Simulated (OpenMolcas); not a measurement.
# How methods differ on CHClFNOSi (SMILES O=C=N[SiH](F)Cl)

CHClFNOSi: 7 atoms, total charge 0, spin state singlet. As SMILES, `O=C=N[SiH](F)Cl`. The coordinates come from a PBE0-D4/def2-TZVP relaxation. This is one conformer, not always the lowest.

Quantity: the HOMO–LUMO gap, in eV. The values are calculated.

```json
{"level": "BLYP/6-31G* (spherical functions)", "kind": "GGA", "program": "OpenMolcas", "value (eV)": "6.75", "CPU time": "33 s"}
{"level": "PBE/6-31G* (spherical functions)", "kind": "GGA", "program": "OpenMolcas", "value (eV)": "6.77", "CPU time": "32 s"}
{"level": "M06-L/6-31G* (spherical functions)", "kind": "meta-GGA", "program": "OpenMolcas", "value (eV)": "7.49", "CPU time": "56 s"}
{"level": "TPSS/6-31G* (spherical functions)", "kind": "meta-GGA", "program": "OpenMolcas", "value (eV)": "7.01", "CPU time": "42 s"}
{"level": "r2SCAN/6-31G* (spherical functions)", "kind": "meta-GGA", "program": "OpenMolcas", "value (eV)": "7.45", "CPU time": "38 s"}
{"level": "BHLYP/6-31G* (spherical functions)", "kind": "global hybrid", "program": "OpenMolcas", "value (eV)": "11.59", "CPU time": "53 s"}
{"level": "M06-2X/6-31G* (spherical functions)", "kind": "hybrid meta-GGA", "program": "OpenMolcas", "value (eV)": "11.47", "CPU time": "48 s"}
{"level": "B2PLYP/6-31G* (spherical functions)", "kind": "double hybrid", "program": "OpenMolcas", "value (eV)": "11.88", "CPU time": "34 s"}
```

The values span 6.75 to 11.88 eV. Orbital gaps aren't excitation energies, and those of double hybrids come from the SCF part alone; they tend to grow with the share of exact exchange. CPU times are rough (shared hosts): they show what a rung costs within a factor of a few.

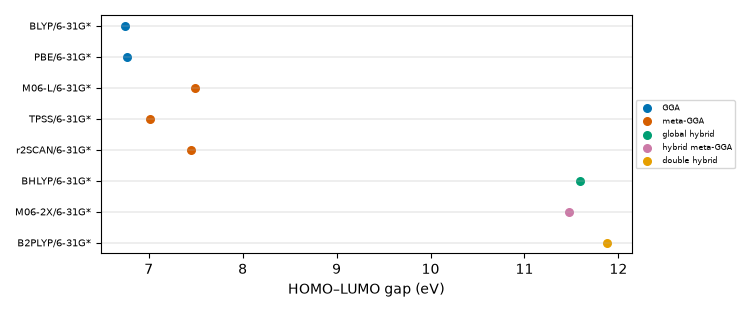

The values of the table, level by level.

Hardware used for the timed runs behind this: one thread of AMD EPYC 7R43 (Zen 3). The machines were shared with other jobs.
